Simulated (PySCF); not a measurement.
**C$_{4}$H$_{5}$B: geometry relaxation**

- system: C$_{4}$H$_{5}$B
- method: PBE0-D3(BJ)/def2-SVP geometry optimisation, gas phase (PySCF 2.14.0)

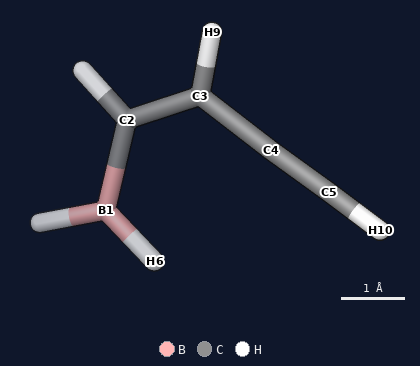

Fig. 1: The starting structure (stick view, seen at a tilt; atoms are numbered from 1 in the order of the input). Bond lengths as drawn: B–C 1.56 Å, B–H 1.14 to 1.17 Å, C–C 1.17 to 1.45 Å and C–H 1.05 to 1.09 Å.

Summary:

| quantity | value |
| --- | --- |
| outcome | converged |
| total energy | −179.807326 hartree |
| dipole moment | 1.40 D |
| point group | Cs |
| hardware | 1 CPU thread, shared host |
| wall time | 20 s |
| peak memory | 0.39 GiB |

Input file:
```
{"job": {"xc": "PBE0", "basis": "def2-SVP", "d3": "d3bj", "grid": 1, "shake": 0.01, "kind": "geom"}, "charge": 0, "multiplicity": 1}
B     -1.040870    -1.373590     0.412220
C     -1.185180     0.181340     0.435230
C     -0.170170     1.042670     0.281690
C      1.220780     0.667910     0.084900
C      2.345180     0.395330    -0.097090
H     -0.022960    -1.849270     0.246710
H     -2.008350    -2.009810     0.547670
H     -2.135420     0.653030     0.580560
H     -0.304580     2.126290     0.343040
H      3.352020     0.145170    -0.227210
```

The first line tells a small driver script what to run in PySCF; the rest is the geometry in Å.

Command:
```bash
OMP_NUM_THREADS=1 python <driver script> task.json out
```

What the program printed:
```
step   0  E = -179.79724366  max force = 0.113761
step   1  E = -179.80689247  max force = 0.013026
step   2  E = -179.80702586  max force = 0.003670
step   3  E = -179.80719086  max force = 0.002595
step   4  E = -179.80729311  max force = 0.001295
step   5  E = -179.80730997  max force = 0.001137
step   6  E = -179.80732105  max force = 0.000482
step   7  E = -179.80732564  max force = 0.000344
optimisation converged
```

Trajectory as extended XYZ (Å, eV, eV/Å), 8 frames, from step=0 to step=7:
```
10
Properties=species:S:1:pos:R:3:forces:R:3 step=0 energy=-4892.53220
B    -1.0409   -1.3736    0.4122   -1.0688   2.0204   0.0762
C    -1.1852    0.1813    0.4352    0.1468  -1.0624  -0.0634
C    -0.1702    1.0427    0.2817    2.0847   0.0482  -0.0600
C     1.2208    0.6679    0.0849   -5.8498   1.3450   0.7793
C     2.3452    0.3953   -0.0971    3.7367  -0.8398  -0.5228
H    -0.0230   -1.8493    0.2467    1.7730  -0.8758  -0.2551
H    -2.0084   -2.0098    0.5477   -0.8496  -0.7371   0.1567
H    -2.1354    0.6530    0.5806   -0.9284   0.2578   0.1557
H    -0.3046    2.1263    0.3430   -0.2321   0.1391  -0.0651
H     3.3520    0.1452   -0.2272    1.1874  -0.2954  -0.2015
10
Properties=species:S:1:pos:R:3:forces:R:3 step=1 energy=-4892.79476
B    -1.2068   -1.1305    0.0732    0.3234  -0.2894   0.1338
C    -1.2590    0.3924    0.2629   -0.1634   0.3219  -0.0403
C    -0.1804    1.2159    0.1423   -0.2899  -0.0289  -0.1147
C     1.1388    0.8088   -0.1705    0.6698  -0.0965   0.0905
C     2.3064    0.5215   -0.3746   -0.4644   0.1324   0.0266
H    -0.1307   -1.6676   -0.1327   -0.2771   0.0832  -0.0228
H    -2.2048   -1.8075    0.1763    0.0104   0.0353  -0.0662
H    -2.2101    0.8979    0.4900    0.1455  -0.0726   0.0052
H    -0.3143    2.3012    0.2739    0.0699  -0.0858   0.0097
H     3.3306    0.2497   -0.5566   -0.0244   0.0003  -0.0218
10
Properties=species:S:1:pos:R:3:forces:R:3 step=2 energy=-4892.79839
B    -1.2380   -1.1526    0.0958    0.0171  -0.0403  -0.0949
C    -1.2558    0.3807    0.2585    0.1684  -0.0602  -0.0251
C    -0.1671    1.1861    0.1232   -0.0884   0.1648   0.0512
C     1.1732    0.8190   -0.1655   -0.0323  -0.1887   0.0807
C     2.3456    0.5713   -0.3686   -0.0719   0.0154  -0.0416
H    -0.2102   -1.7432   -0.1506   -0.0151   0.0816   0.0351
H    -2.2649   -1.7837    0.1909   -0.0091  -0.0067   0.0351
H    -2.1896    0.9039    0.4957    0.0178  -0.0182  -0.0127
H    -0.3000    2.2679    0.2616    0.0137   0.0464  -0.0247
H     3.3763    0.3324   -0.5569   -0.0003   0.0059  -0.0033
10
Properties=species:S:1:pos:R:3:forces:R:3 step=3 energy=-4892.80288
B    -1.1894   -1.1342    0.0922   -0.1335   0.0608  -0.1081
C    -1.2614    0.3990    0.2594    0.0527  -0.0646   0.0317
C    -0.1880    1.2227    0.1306    0.0576  -0.1058   0.0376
C     1.1401    0.8065   -0.1499   -0.0869   0.1099   0.0568
C     2.2996    0.5196   -0.3626    0.1324  -0.0226  -0.0728
H    -0.1430   -1.6769   -0.1602    0.0609   0.0075   0.0313
H    -2.1930   -1.8028    0.1770   -0.0104  -0.0099   0.0527
H    -2.2071    0.8952    0.4968   -0.0652   0.0127  -0.0125
H    -0.3073    2.3064    0.2635   -0.0123   0.0179  -0.0241
H     3.3192    0.2462   -0.5627    0.0047  -0.0059   0.0073
10
Properties=species:S:1:pos:R:3:forces:R:3 step=4 energy=-4892.80566
B    -1.2145   -1.1408    0.0851    0.0647   0.0087   0.0345
C    -1.2572    0.3904    0.2573   -0.0643   0.0349   0.0084
C    -0.1776    1.2089    0.1416    0.0014  -0.0314  -0.0649
C     1.1535    0.8088   -0.1463    0.0024   0.0010   0.0666
C     2.3159    0.5361   -0.3688    0.0076   0.0025  -0.0407
H    -0.1601   -1.6850   -0.1389   -0.0041  -0.0344  -0.0188
H    -2.2224   -1.8026    0.1804    0.0044   0.0189  -0.0097
H    -2.2021    0.8974    0.4823   -0.0137   0.0106   0.0002
H    -0.3036    2.2936    0.2666    0.0007  -0.0087   0.0200
H     3.3378    0.2751   -0.5752    0.0011  -0.0020   0.0043
10
Properties=species:S:1:pos:R:3:forces:R:3 step=5 energy=-4892.80612
B    -1.2088   -1.1373    0.0865   -0.0289  -0.0241   0.0245
C    -1.2630    0.3936    0.2575    0.0430  -0.0269  -0.0201
C    -0.1788    1.2058    0.1408   -0.0206   0.0584  -0.0160
C     1.1532    0.8063   -0.1443    0.0042  -0.0276   0.0437
C     2.3154    0.5345   -0.3700   -0.0175   0.0092  -0.0280
H    -0.1577   -1.6880   -0.1394   -0.0021   0.0140  -0.0072
H    -2.2171   -1.7979    0.1812   -0.0032  -0.0059  -0.0041
H    -2.2091    0.9004    0.4803    0.0190  -0.0024  -0.0027
H    -0.3016    2.2904    0.2696    0.0060   0.0055   0.0049
H     3.3371    0.2740   -0.5780    0.0003  -0.0003   0.0050
10
Properties=species:S:1:pos:R:3:forces:R:3 step=6 energy=-4892.80642
B    -1.2105   -1.1404    0.0894   -0.0122   0.0059  -0.0161
C    -1.2585    0.3918    0.2556    0.0001   0.0034   0.0005
C    -0.1780    1.2088    0.1393    0.0130  -0.0096   0.0075
C     1.1544    0.8083   -0.1421   -0.0041  -0.0001   0.0228
C     2.3161    0.5369   -0.3703    0.0027   0.0010  -0.0248
H    -0.1635   -1.6958   -0.1421    0.0098   0.0073   0.0030
H    -2.2221   -1.7961    0.1843   -0.0017  -0.0025   0.0095
H    -2.2040    0.8991    0.4784   -0.0058  -0.0030  -0.0012
H    -0.3017    2.2929    0.2711   -0.0035  -0.0009  -0.0068
H     3.3375    0.2765   -0.5793    0.0017  -0.0018   0.0055
10
Properties=species:S:1:pos:R:3:forces:R:3 step=7 energy=-4892.80655
B    -1.2104   -1.1390    0.0889    0.0010   0.0074  -0.0037
C    -1.2599    0.3930    0.2555   -0.0068  -0.0020   0.0020
C    -0.1781    1.2086    0.1412    0.0052  -0.0045  -0.0026
C     1.1539    0.8065   -0.1399   -0.0044   0.0017   0.0161
C     2.3146    0.5341   -0.3716    0.0042   0.0008  -0.0177
H    -0.1598   -1.6880   -0.1416    0.0021  -0.0068  -0.0012
H    -2.2194   -1.7986    0.1853    0.0017   0.0011   0.0041
H    -2.2058    0.8999    0.4772   -0.0028   0.0030  -0.0016
H    -0.3010    2.2930    0.2711   -0.0015   0.0006   0.0002
H     3.3355    0.2725   -0.5819    0.0012  -0.0013   0.0044
```

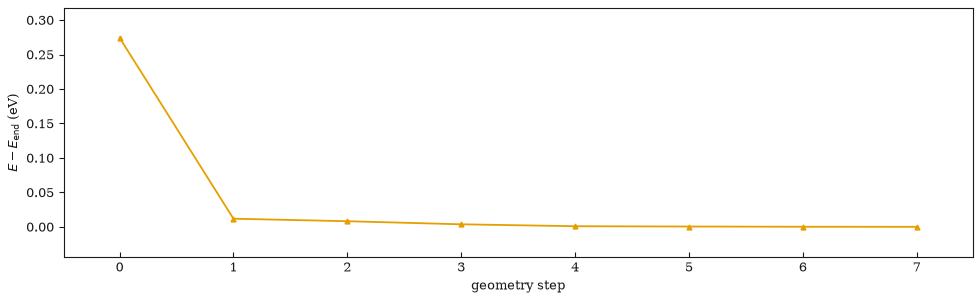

Fig. 2: Progress of the relaxation, step by step (steps are counted from 0).

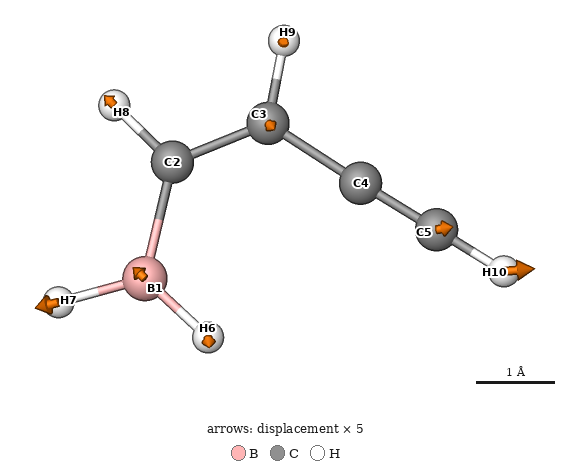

Fig. 3: The starting structure with the displacements as orange arrows, magnified 5 times (ball-and-stick view, seen at an oblique angle). The two geometries are laid on each other by the best rigid fit. H10 moves most after the best rigid fit: 0.083 Å. By element the largest moves are H 0.083 Å, C 0.048 Å, B 0.047 Å. Among the contacts that change: B1–H6 1.136 → 1.208 Å, B1–H7 1.166 → 1.209 Å, C4–C5 1.171 → 1.215 Å, C3–C4 1.454 → 1.419 Å. Among the angles that change: C2–C3–H9 122.5° → 119.5°, C2–B1–H7 117.7° → 120.4°, H6–B1–H7 122.2° → 119.6°. After 7 geometry steps the energy has fallen by 0.274 eV. The largest force component goes from 5.8 to 0.018 eV/Å. (Atoms are counted from 1 in the order of the input.)

Hardware used: one thread of Arm Neoverse V1. The machine was shared with other jobs.
